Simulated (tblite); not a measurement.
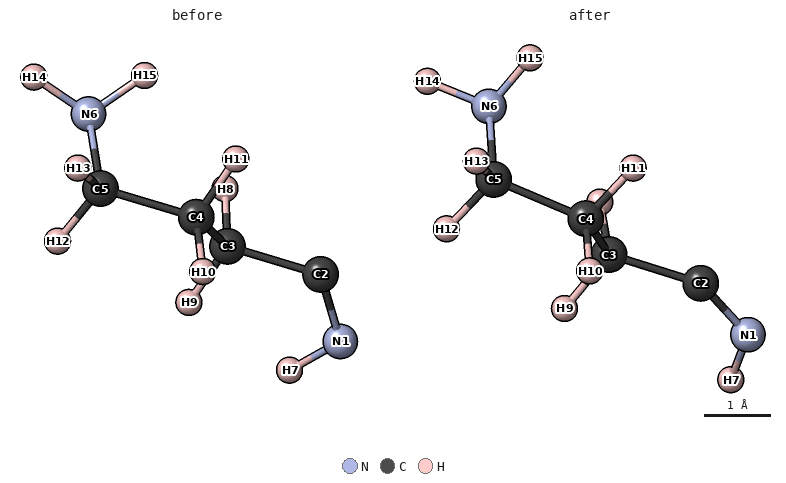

The structure of C₄H₉N₂ (multiplicity 2) before (left) and after (right) a relaxation, at one scale.

The picture is a ball-and-stick view, seen from a free direction.

These are results of tblite, GFN2-xTB geometry optimisation, gas phase, not measurements. 

Describe what moved and what it gained.

Answer. After 81 geometry steps the energy has fallen by 20.5 kcal/mol. H7 moves most after the best rigid fit: 0.77 Å. By element the largest moves are H 0.77 Å, C 0.28 Å, N 0.25 Å. Among the contacts that change: N1–C2 1.298 → 1.217 Å, N6–H14 1.049 → 1.014 Å, C5–H12 1.119 → 1.094 Å, N6–H15 1.039 → 1.015 Å. Among the angles between lasting bonds that change: N1–C2–C3 116.1° → 142.0°, C2–N1–H7 116.9° → 128.2°, H10–C4–H11 114.1° → 108.0°. Among other motions, groups turn about C5–N6 by about 30°.

Cost: the GFN2-xTB geometry optimisation behind this (15 atoms in its input) took 0.29 s of wall time on one thread of Arm Neoverse V2, with a peak memory of 0.18 GiB. The host was shared with other jobs, which can slow a run.
